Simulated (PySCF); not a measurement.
# C4H8OPSi (doublet): what the fields show

```yaml
atoms:
  - { symbol: C, position_ang: [-1.5076, 0.0730, 2.2158] }
  - { symbol: C, position_ang: [-0.5927, -0.0795, 1.3320] }
  - { symbol: O, position_ang: [0.7523, -0.3560, 1.5432] }
  - { symbol: Si, position_ang: [1.2284, -0.2606, -0.0501] }
  - { symbol: P, position_ang: [2.0673, -2.2078, -0.7454] }
  - { symbol: C, position_ang: [-0.6661, -0.0016, -0.2112] }
  - { symbol: C, position_ang: [-1.2239, 1.2934, -0.7572] }
  - { symbol: H, position_ang: [-2.5460, 0.2792, 2.2661] }
  - { symbol: H, position_ang: [1.9977, 0.9715, -0.2536] }
  - { symbol: H, position_ang: [3.2876, -2.0110, -0.1233] }
  - { symbol: H, position_ang: [2.5232, -1.6978, -1.9485] }
  - { symbol: H, position_ang: [-1.2299, -0.8528, -0.5968] }
  - { symbol: H, position_ang: [-0.6993, 2.1471, -0.3344] }
  - { symbol: H, position_ang: [-1.1136, 1.3213, -1.8400] }
  - { symbol: H, position_ang: [-2.2819, 1.3896, -0.5185] }
```

Geometry: GFN2-xTB.

The calculation used PySCF, UKS B3LYP, pcH-1 on C H O P Si, non-relativistic, mean-field spin-orbit, GIAO.

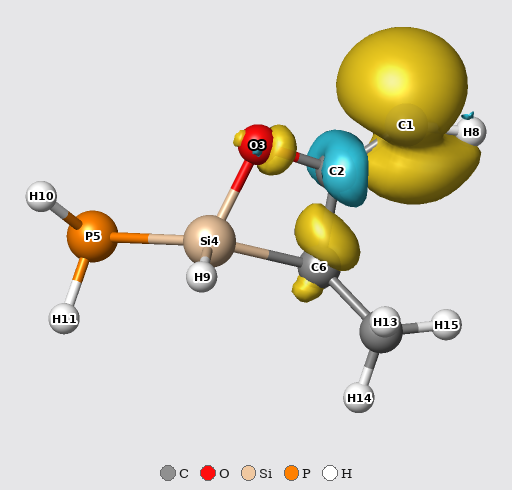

Figure 1. Isosurfaces of the spin density (α minus β) at +0.03 (yellow) and −0.03 e/Å³ (cyan), seen across its widest extent.

> Describe the spin distribution.

The unpaired spin (1 electron) lies mostly on C1 (about 0.8), in electrons by Hirshfeld's partition.

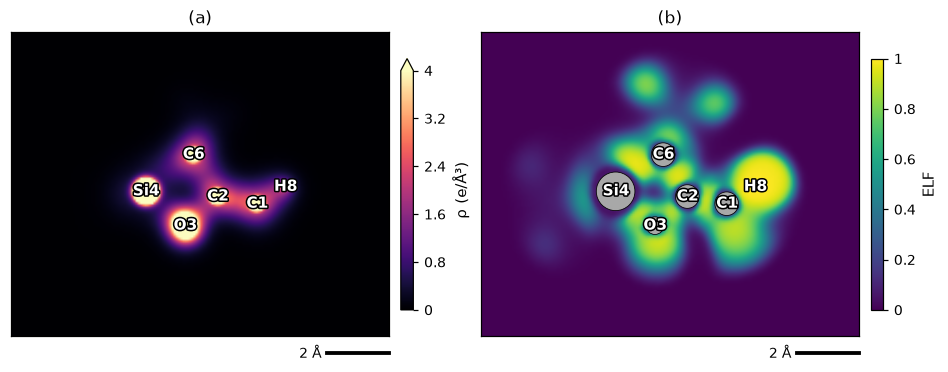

Figure 2. (a) electron density; (b) ELF on the plane of atoms C2, O3 and Si4. Grey discs cover the atomic cores in the ELF map.

> Interpret the plot.

- Atoms in the plane: C, O, Si and H.
- C–C (1.28 Å): ρ is about 2.5 e/Å³ halfway; the ELF peaks at about 0.90 between the atoms (a multiple bond).
- C–O (1.39 Å): ρ is about 2.2 e/Å³ halfway, with its minimum of 1.9 e/Å³ about 0.5 Å from C; the ELF peaks at about 0.85 between the atoms; a polar covalent bond.
- Si–O (1.67 Å): ρ at the midpoint is about 1.1 e/Å³; the ELF peaks at about 0.90 between the atoms, as expected for a shared but strongly polarised pair.
- C–Si (1.92 Å): ρ at the midpoint is about 0.89 e/Å³; the ELF peaks at about 0.95 between the atoms, as expected for a covalent bond.
- C–H (1.06 Å): ρ is about 2.1 e/Å³ halfway; the ELF climbs to about 1 towards the hydrogen, as it does in any bond to H; a covalent bond by its length.
- The ELF also peaks beside O3, away from the bonds: non-bonding electrons, paired or unpaired.

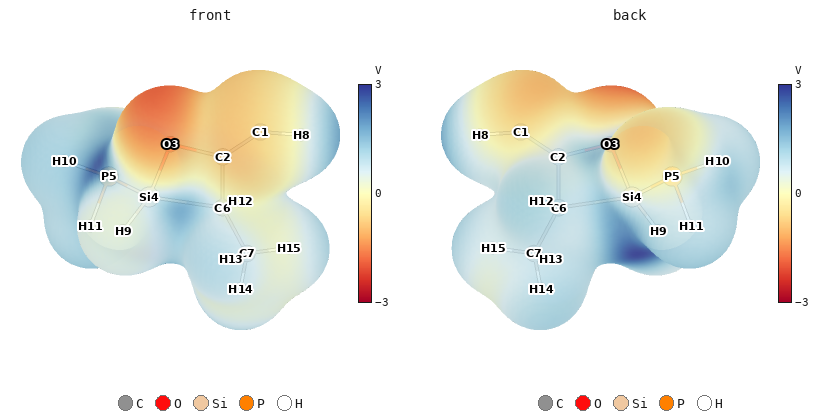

Figure 3. The molecular electrostatic potential painted on the density surface at 0.004 e/bohr³, seen from the front and from behind; red is negative and blue positive.

> Which sites attract a positive test charge, and which a negative one?

A positive charge is drawn to the negative regions and a negative charge to the positive ones. The most negative region (about −1.8 V) lies over O3, the most positive (about +2.7 V) over Si4. O3 is a likely acceptor of a hydrogen bond.

The PySCF run behind this (15 atoms in its input) needed 91 s (wall time) on one thread of Arm Neoverse V2, with a peak memory of 0.98 GiB. The host was shared, so the time is rough.
